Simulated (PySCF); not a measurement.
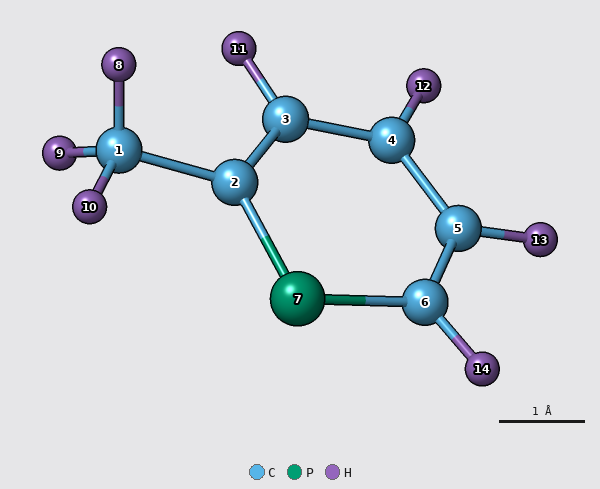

Fig. 1: The structure (ball-and-stick view, seen at a tilt; atoms are numbered from 1 in the order of the input). Bond lengths as drawn: C–C 1.38 to 1.50 Å, C–H 1.08 to 1.09 Å and C–P 1.73 to 1.75 Å.

## NMR shielding calculation of C₆H₇P

The run: NMR shielding calculation of C₆H₇P, SMILES Cc1ccccp1. Method and program: GIAO PBE0/pcSseg-1 NMR shielding, non-relativistic, gas phase (PySCF 2.14.0).

The geometry comes from this level: GFN2-xTB. Figures and captions count atoms from 1; the log counts them from 0 in places.

## Input file
```
{"job": {"kind": "nmr", "xc": "PBE0", "basis": "pcSseg-1"}, "charge": 0, "multiplicity": 1}
C      2.301122    -0.299008     0.221758
C      0.802630    -0.250783     0.122975
C      0.197519     0.920857    -0.295448
C     -1.169861     1.095441    -0.425538
C     -2.081158     0.090204    -0.143122
C     -1.706694    -1.163679     0.288301
P     -0.078329    -1.696157     0.550083
H      2.754872    -0.093836    -0.747778
H      2.661342     0.453761     0.922894
H      2.635535    -1.277237     0.561218
H      0.842103     1.758290    -0.536699
H     -1.541225     2.053926    -0.760287
H     -3.135716     0.301377    -0.267441
H     -2.482818    -1.893629     0.486921
```

The first line tells a small driver script what to run in PySCF; the rest is the geometry in Å.

Command:
```bash
OMP_NUM_THREADS=1 python <driver script> task.json out
```

## The program's output
```
coarse grid: 12480 points
cycle   1  E = -573.6610247035  dE =  1.055e+00  |g| = 3.517e-01  |ddm| = 3.732e+00
cycle   2  E = -573.6496288048  dE =  1.140e-02  |g| = 4.074e-01  |ddm| = 7.906e-01
cycle   3  E = -573.6939375049  dE = -4.431e-02  |g| = 7.167e-02  |ddm| = 5.367e-01
cycle   4  E = -573.6955002192  dE = -1.563e-03  |g| = 2.699e-02  |ddm| = 1.501e-01
cycle   5  E = -573.6956922251  dE = -1.920e-04  |g| = 1.017e-02  |ddm| = 3.715e-02
cycle   6  E = -573.6957173858  dE = -2.516e-05  |g| = 2.688e-03  |ddm| = 1.135e-02
cycle   7  E = -573.6957193465  dE = -1.961e-06  |g| = 4.347e-04  |ddm| = 3.366e-03
final grid: 116784 points
cycle   8  E = -573.7380619742  dE = -2.313e-05  |g| = 8.649e-03  |ddm| = 3.307e-02
cycle   9  E = -573.7380371755  dE =  2.480e-05  |g| = 1.246e-02  |ddm| = 2.234e-02
cycle  10  E = -573.7380822650  dE = -4.509e-05  |g| = 1.452e-03  |ddm| = 1.638e-02
cycle  11  E = -573.7380829287  dE = -6.637e-07  |g| = 3.181e-04  |ddm| = 2.261e-03
cycle  12  E = -573.7380829525  dE = -2.380e-08  |g| = 1.216e-04  |ddm| = 3.993e-04
cycle  13  E = -573.7380829560  dE = -3.491e-09  |g| = 2.351e-05  |ddm| = 1.132e-04
cycle  14  E = -573.7380829562  dE = -1.573e-10  |g| = 8.564e-06  |ddm| = 4.624e-05
```

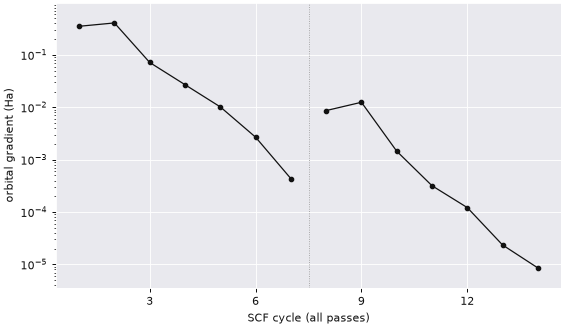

Fig. 2: Convergence of the self-consistent field: orbital gradient against the SCF cycle. The dotted line marks the change from a coarse to the final integration grid. The first 7 cycles use a coarse grid, the final grid takes over at cycle 8, and the field converges after 14 cycles in all.

```
converged SCF energy = -573.7380829562

GIAO shielding tensors (ppm)
atom      isotropic    diamagn.    paramagn.     s11        s22        s33       span
  0 C      159.044     244.806     -85.762    140.849    150.458    185.824     44.975
  1 C        6.253     264.917    -258.664   -161.747     -2.761    183.267    345.014
  2 C       47.326     253.926    -206.600    -62.261     39.116    165.124    227.385
  3 C       52.583     255.016    -202.433    -51.790     34.381    175.158    226.948
  4 C       51.018     253.481    -202.464    -62.119     33.302    181.870    243.989
  5 C       21.248     263.554    -242.307   -144.390     29.305    178.828    323.217
  6 P       90.776     968.600    -877.824   -157.144    -52.891    482.363    639.507
  7 H       28.750      28.488       0.262     24.354     27.356     34.538     10.184
  8 H       28.751      28.493       0.259     24.356     27.356     34.543     10.187
  9 H       28.886      28.998      -0.112     24.053     29.128     33.477      9.424
 10 H       23.600      32.936      -9.336     19.339     22.894     28.567      9.227
 11 H       23.938      30.984      -7.046     20.269     24.502     27.043      6.775
 12 H       23.724      29.780      -6.056     19.856     24.395     26.920      7.065
 13 H       22.626      30.233      -7.607     19.809     20.872     27.198      7.389
```

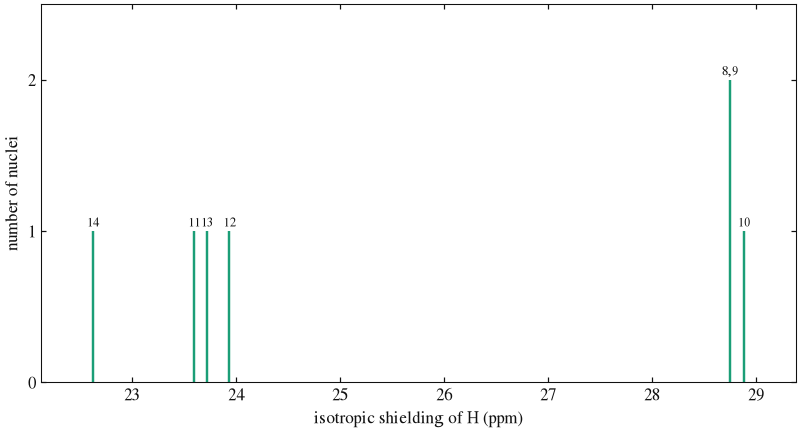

Fig. 3: Isotropic shieldings of the hydrogen nuclei in this fixed geometry, labelled by atom number; shielding grows to the right, so chemical shift grows to the left. The least shielded is H14 (22.6 ppm), the most shielded H10 (28.9 ppm).

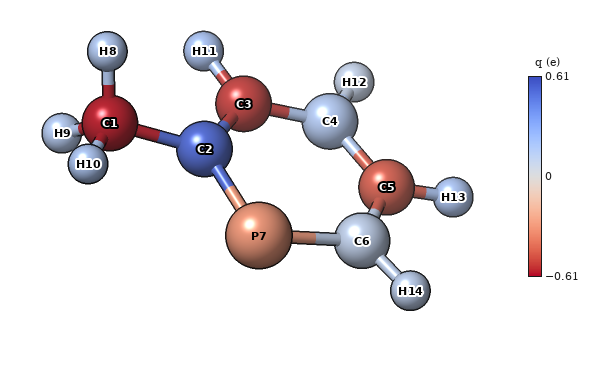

Fig. 4: ESP-fitted charges, as the colour of each atom (ball-and-stick view, seen at a tilt; atoms are numbered from 1 in the order of the input). By element: C −0.58 to +0.52, P −0.29 and H +0.10 to +0.21 e.

## Summary

- outcome: converged
- total energy: −573.738083 hartree
- HOMO: −6.98 eV
- LUMO: −1.37 eV
- dipole moment: 1.63 D
- isotropic shielding, C: 6.3 to 159.0 ppm
- isotropic shielding, P: 90.8 ppm
- isotropic shielding, H: 22.6 to 28.9 ppm
- hardware: 1 CPU thread, shared host
- wall time: 54 s
- peak memory: 0.84 GiB

Hardware: one thread of Intel Xeon at 2.5 GHz. The machine was shared with other jobs.
